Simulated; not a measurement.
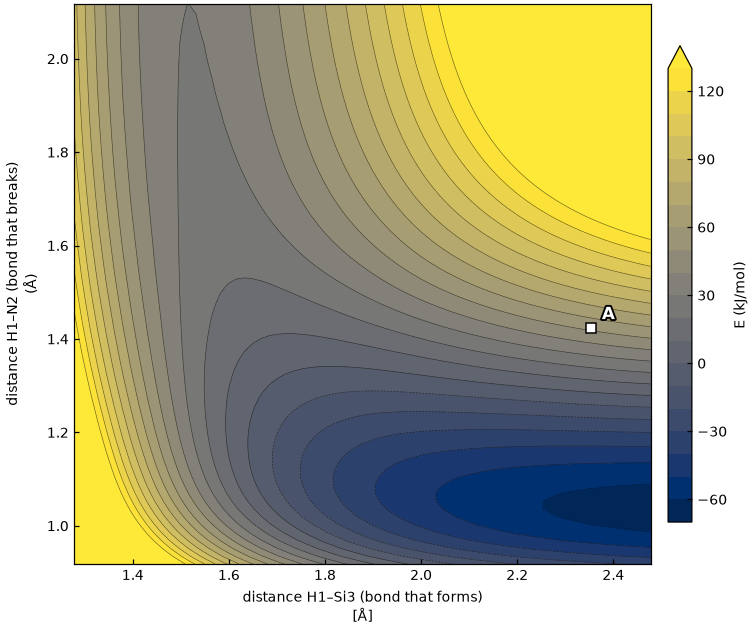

The reacting system H6NSi (fragments H₃N + H₃Si where the first distance is long, H₄Si + H₂N where the second is long), spin multiplicity 2. 
- First axis: distance H1–Si3 (bond that forms). Second axis: distance H1–N2 (bond that breaks).
- Relaxed at each point: all other coordinates.
- The scan uses a 13 × 13 grid.
- Points are written as (first, second).
- Energies are in kJ/mol, from a guessed transition structure relaxed with its forming and breaking bonds held.
- These are results of an electronic-structure code, UKS PBE-D4/def2-SVP, not measurements.

Drawn: filled contours, one colour for all values above the top of the scale, the point A. Between grid points the surface is interpolated.

Is A at rest? If not, where is it pushed?

A, at (2.354 Å, 1.423 Å), is not a stationary point. The computed force is 61 kJ/mol for each Å towards smaller values of the first coordinate and 380 kJ/mol for each Å towards smaller values of the second coordinate.

The run behind this (8 atoms in its input) took 30 min on one thread of Arm Neoverse V1. Command: `dft run input.yaml --threads 1 --pin off --max-ram 2560MiB --backend cpu --events-out ev --progress --plain --runs-dir out`. The host was shared with other jobs. The program was a development build.
